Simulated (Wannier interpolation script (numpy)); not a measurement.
# Spin Hall effect in a 2H MoSSe monolayer

A single layer of MoSSe in the 2H form, a = 3.251 Å in the plane, relaxed without spin–orbit coupling. Bands with spin–orbit coupling from PBE in Quantum ESPRESSO were turned into Wannier functions on 5 × 5 × 1 k-points and interpolated to 185 × 185 × 1 for the sum, with Fermi occupations at 100 K. The spin points along the normal z, the current along x and the field along y; exchanging x and y turns the sign.

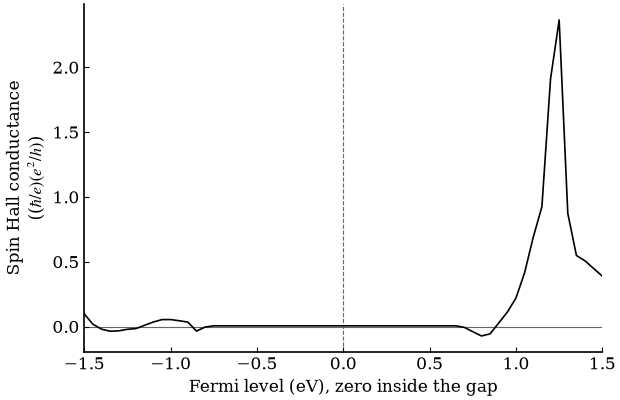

With the Fermi level in the gap the spin Hall conductance is practically zero. The curve lies farthest from zero at +1.25 eV, with 2.37 (ħ/e)(e²/h). The bands are held fixed while the Fermi level moves. The sum holds the intrinsic contribution only, without scattering.

Values given without a source come from calculations.

Measured cost of this study's runs, whether or not they are used above (PBE, spin-orbit, MoSeS, 3 atoms, k-mesh 5×5×1, cutoff 1197.3 eV), on shared hosts:

| program | run | hardware | wall time |
| --- | --- | --- | --- |
| Quantum ESPRESSO's pw.x | SCF | 4 MPI ranks of Intel Xeon Platinum 8488C (Sapphire Rapids) | 60 s |
| Quantum ESPRESSO's pw.x | states at fixed density | 4 MPI ranks of Intel Xeon Platinum 8488C (Sapphire Rapids) | 7.3 min |
| Wannier interpolation script | sums over meshes up to 185×185×1 | 4 threads of Intel Xeon Platinum 8488C (Sapphire Rapids) | 6.1 s |

Each time is that of one step. Some steps read the files of earlier runs, which need not all be listed here.
